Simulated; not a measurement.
# Al2TlGa2B5Sb10: random occupations of a lattice

Aim: for Al2TlGa2B5Sb10, see how the arrangement of the elements on one lattice changes energy, volume and gap.

Method: DFT PBE, scalar-relativistic, plane waves, PAW.

## (1) The starting structure

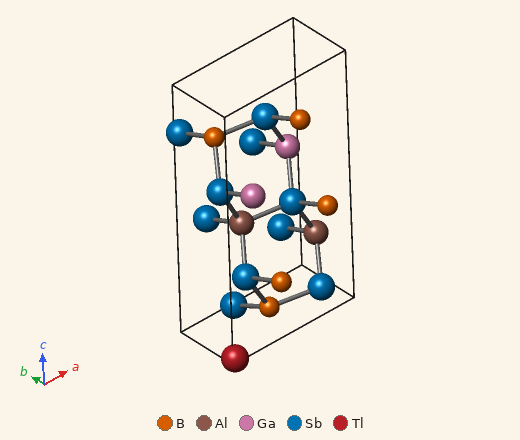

Start, viewed slightly off an axis; boron orange, aluminium brown, gallium pink, antimony blue, thallium red. Each atom of the cell is drawn once.

The sites of an ideal zinc blende lattice, at a guessed lattice constant, take 5 B, 2 Al, 2 Ga, 1 Tl; 10 Sb (sublattices apart by semicolons), with a shake of 0.02 Å. Warren-Cowley parameters of the first shell (negative: unlike neighbours preferred): Al-B -0.08, Al-Ga -0.04, Al-Tl +0.17, B-Ga -0.17, B-Tl -0.50, Ga-Tl +0.58. In a cell this small the draw can fall short of the order aimed at.

Its coordinates follow in the input file.

## (2) Relaxing on a coarse mesh

Cell and atoms move without symmetry, on a coarse mesh with loose thresholds.

Contents of input.yaml:

```yaml
crystal:
  lattice:
    - [2.81862401, 2.81862401, 5.63724802]
    - [-2.81862401, -2.81862401, 5.63724802]
    - [8.45587203, -5.63724802, 2.81862401]
  atoms:
    - { symbol: B, position: [0.1047121654, 0.4955795192, 0.7977881285] }
    - { symbol: B, position: [0.6021227758, 0.0010372953, 0.7994487213] }
    - { symbol: B, position: [0.4024143425, 0.9972011979, 0.1979940497] }
    - { symbol: B, position: [0.7991377372, 0.9978363737, 0.3990803378] }
    - { symbol: B, position: [0.5052234766, 0.4988757455, 0.0027625745] }
    - { symbol: Al, position: [0.3034226458, 0.4967119057, 0.397010296] }
    - { symbol: Al, position: [0.9018997131, 0.4940882733, 0.1966263271] }
    - { symbol: Ga, position: [0.197277519, 0.0006529525, 0.6009499938] }
    - { symbol: Ga, position: [0.6977677989, 0.4972228102, 0.5990035618] }
    - { symbol: Sb, position: [0.5739512329, 0.8775213171, 0.6012942162] }
    - { symbol: Sb, position: [0.4733923556, 0.3741304622, 0.797680315] }
    - { symbol: Sb, position: [0.9815638873, 0.8720722901, 0.8006033014] }
    - { symbol: Sb, position: [0.3738327381, 0.8779567893, 0.9961939634] }
    - { symbol: Sb, position: [0.7764776544, 0.8728996102, 0.2019513857] }
    - { symbol: Sb, position: [0.6715478014, 0.3753527593, 0.3990539805] }
    - { symbol: Sb, position: [0.175426883, 0.8725214628, 0.400171096] }
    - { symbol: Sb, position: [0.084383625, 0.3693779451, 0.5988965546] }
    - { symbol: Sb, position: [0.8782536863, 0.3677792576, 0.0001005064] }
    - { symbol: Sb, position: [0.2721556825, 0.3806770785, 0.2028994115] }
    - { symbol: Tl, position: [0.0032664353, 0.9947470368, 0.9982576024] }
  symmetry: { detect: false }
basis:
  ecutwfc: 420
kpoints:
  mp_grid: { grid: [2, 2, 2], shift: [0.5, 0.5, 0.5] }
hamiltonian:
  xc: pbe
scf:
  occupations: { method: gaussian, width: 0.1 }
  lower_state_search: "off"
output:
  forces: true
  stress: true
  eigenvalues: true
relax:
  adjacent_minimum: "off"
  f_tol: 0.04
  max_steps: 50
  cell: { stress_tol: 0.3 }
```

Started as:

```
$ dft run input.yaml --threads 4 --pin off --max-ram 9216MiB --backend cpu --events-out ev --progress --plain --runs-dir out
```

The log of the run, cut to the lines that bear on the results:

```text
Warning: RAYON_NUM_THREADS=4 ignored (pool sized by the plan → 4); use --threads N
[...]
Pseudopotentials: kind: paw
Pseudopotential: B, paw, valence charge 3, recommended cutoff 420 eV (normal), B.paw
Pseudopotential: Al, paw, valence charge 3, recommended cutoff 420 eV (normal), Al.paw
Pseudopotential: Ga, paw, valence charge 13, recommended cutoff 420 eV (normal), Ga.paw
Pseudopotential: Sb, paw, valence charge 15, recommended cutoff 420 eV (normal), Sb.paw
Pseudopotential: Tl, paw, valence charge 13, recommended cutoff 420 eV (normal), Tl.paw
Functional definition: PBE
[...]
Crystal: 20 atoms, lattice volume = 447.859 Å³
[...]
relax step   5: F+E_penalty+E_count = -85704.18259176 eV  Δ(F+E_penalty+E_count) = -4.678e-2 eV  max|allowed force component| = 9.106e-2 eV/Å  Δτ_max = 0.0449 Å  P = -0.056 GPa  Ω = 485.743 Å³  energy of the carried Pulay correction = -1.436e-2 eV  (6 SCF iters, dr2 threshold 2.00e-6 eV, accepted)
[...]
relax step   6: F+E_penalty+E_count = -85704.18541154 eV  Δ(F+E_penalty+E_count) = -2.820e-3 eV  max|allowed force component| = 5.099e-2 eV/Å  Δτ_max = 0.0282 Å  P = +0.031 GPa  Ω = 484.839 Å³  energy of the carried Pulay correction = -1.403e-2 eV  (6 SCF iters, dr2 threshold 5.18e-7 eV, accepted)
[...]
SCF iter   1: F=—  HF=-85704.186604 eV  |F-HF|=—  |Δ(HF+E_count)|=         —  Δρ=4.04e-4  dr2=6.54e-4  ethr=2.77e-7  ⟨swp⟩=3.0  Hψ=2449  notcnv=0
```

[end of part 1 of 4]

Wall time of the runs with 20 atoms in the input, where recorded: PBE cell relaxation (2 runs), 82 to 85 s each; PBE single point (3 runs), 2.4 to 2.5 min each. They ran on 4 threads of Arm Neoverse V2. The times give a sense of scale, and aren't a controlled comparison. The hosts were shared, so the times are rough. The program was a development build.
